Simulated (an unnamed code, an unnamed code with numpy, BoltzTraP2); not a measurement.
# Ba2TeSe (invented, alpha-NaFeO2 type): |S| of electrons against n = N_ionised, fitted and tested on a withheld row

System: Ba2TeSe (invented, alpha-NaFeO2 type), 1 Se, 1 Te and 2 Ba in the cell, space group R-3m. Cell as run: a = 8.277, b = 8.277, c = 8.277 Å, angles 33.4, 33.4, 33.4°, 4 atoms. From the study “Ba2TeSe (invented, alpha-NaFeO2 type): polar coupling, polarons and model mobilities”.

Method: DFT PBEsol, scalar-relativistic, plane waves, PAW (unnamed code). Settings shared by all rows: cutoff 420 eV. The relaxation-time mobilities include in-scattering, computed again from the inputs after a first pass without it. The continuum model cannot tell whether a carrier traps itself on a few atoms, as holes do in many halides and oxides. Two models stand side by side: the polaron model dresses the carrier and counts polar modes alone, while the relaxation-time model keeps the bare mass and adds acoustic and impurity scattering, so their mobilities need not agree. Hellwarth's formula also reads low where kT is well under the phonon energy, by about 3kT/2ħω. These are closed-form models on parabolic, isotropic bands, good for trends.

Parabolic valleys; elastic rates added, polar scattering with in-scattering (Rode's ladder).

Computed values, one withheld:

| n = N_ionised (cm⁻³) | \|S\| of electrons (μV/K) |
| --- | --- |
| 1.000e15 | 1094 |
| 1.000e16 | 896 |
| 1.000e17 | 699 |
| 1.000e18 | ? |
| 1.000e19 | 316 |
| 1.000e20 | 137 |

Q: Choose a law, fit it, and give the withheld |S| of electrons (n = N_ionised = 1.000e18 cm⁻³).

**Law.** For a non-degenerate semiconductor the Seebeck coefficient moves by (k/e) ln 10 = 198 μV/K for each decade of carriers, a straight line in log10 n. Only rows with |S| over 200 μV/K (a picked bound, near the onset of degeneracy) and past any maximum of |S| are used. In symbols, S = c0 + c1 log10 n, with |S| of electrons in μV/K.

**Fit.** Least squares on 4 rows: the means are 16.75 for log10 n and 751.25 for the value; the sums about the means are Sxx = 8.75 and Sxy = -1700.75. So c1 = Sxy/Sxx = -194.37 and c0 = 751.25 − c1 × 16.75 = 4006.97.

| n = N_ionised (cm⁻³) | log10 n | computed | fit | computed − fit |
| --- | --- | --- | --- | --- |
| 1.000e15 | 15 | 1094 | 1091.4 | 2.6 |
| 1.000e16 | 16 | 896 | 897.0 | -1.0 |
| 1.000e17 | 17 | 699 | 702.7 | -3.7 |
| 1.000e19 | 19 | 316 | 313.9 | 2.1 |

The slope is -194 μV/K a decade, 98 % of the non-degenerate 198.

**Prediction.** At n = N_ionised = 1.000e18 cm⁻³, log10 n = 18, so the law predicts 508.3 μV/K. The computed value is 507 μV/K, 1.3 below the prediction (0.3 % of it). The row lies between fitted rows, so this is an interpolation. The miss is smaller than the rms residual of the fit, 2.5.

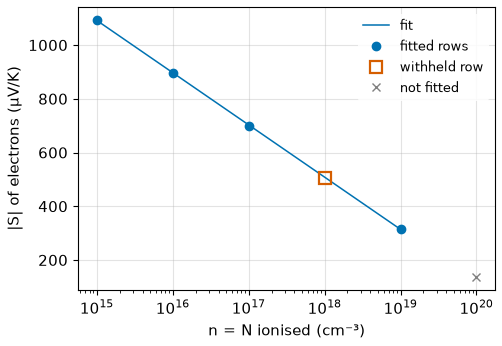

The rows, the fitted law and the withheld row.

Wall times in the study that this comes from, which may hold more runs than are used here (PBEsol, Ba2TeSe, 4 atoms), all on 2 threads of AMD EPYC 9R45 (Zen 5), shared host:

| program | run | k-mesh | cutoff | dense mesh | runs | wall time |
| --- | --- | --- | --- | --- | --- | --- |
| unnamed code | SCF | 6×6×6 | 420 eV | – | 2 | 1.9 to 3.7 s each |
| unnamed code | cell relaxation | 6×6×6 | 420 eV | – | 1 | 9.3 s |
| unnamed code | cell relaxation | 9×9×9 | 420 eV | – | 2 | 9.5 to 21 s each |
| unnamed code | SCF, dense-mesh levels and bands, from a saved state | 9×9×9 | 420 eV | 18×18×18 | 1 | 24 s |
| unnamed code | SCF and states at listed k-points, from a saved state | 9×9×9 | 420 eV | – | 3 | 4.4 to 9.6 s each |
| BoltzTraP2 | BoltzTraP2 interpolation and integration | – | – | 18×18×18 | 1 | 6.2 s |
| unnamed code | relaxation of atoms and states at listed k-points | 6×6×6 | 420 eV | – | 6 | 6.1 to 12 s each |
| unnamed code | DFPT phonons | 9×9×9 | 420 eV | – | 1 | 8.8 min |

[Hosts, paths, dates, database ids (printed as entryN), source tags and the programs' standing remarks are cut or masked in the printed files.]
